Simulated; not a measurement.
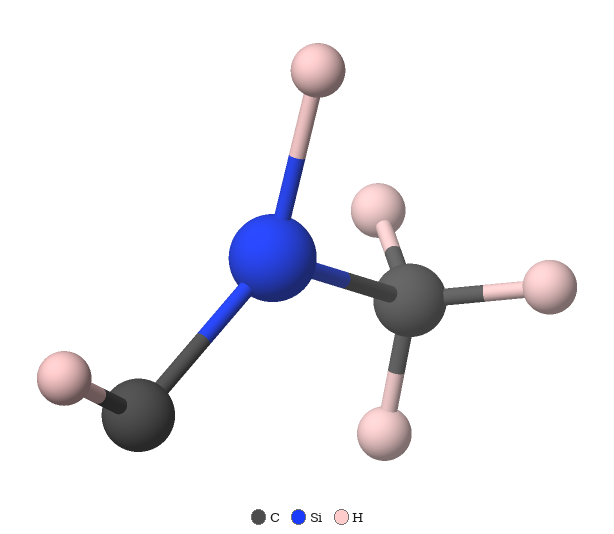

The species has charge −1 and is a spin singlet. The geometry was computed by an optimisation with PBE0-D4/def2-TZVPD. No frequency run is at hand to confirm it as a minimum. Level of theory: RKS r2SCAN-D4/def2-TZVPPD.

Computed properties:

The species is C₂H₅Si⁻.
- dispersion correction: −4.0 kJ/mol

Cost: the r2SCAN-D4/def2-TZVPPD run behind this (8 atoms in its input) took 4.6 s of wall time on 2 threads of Arm Neoverse V2. The host was shared, so the time is rough. The program was a development build.
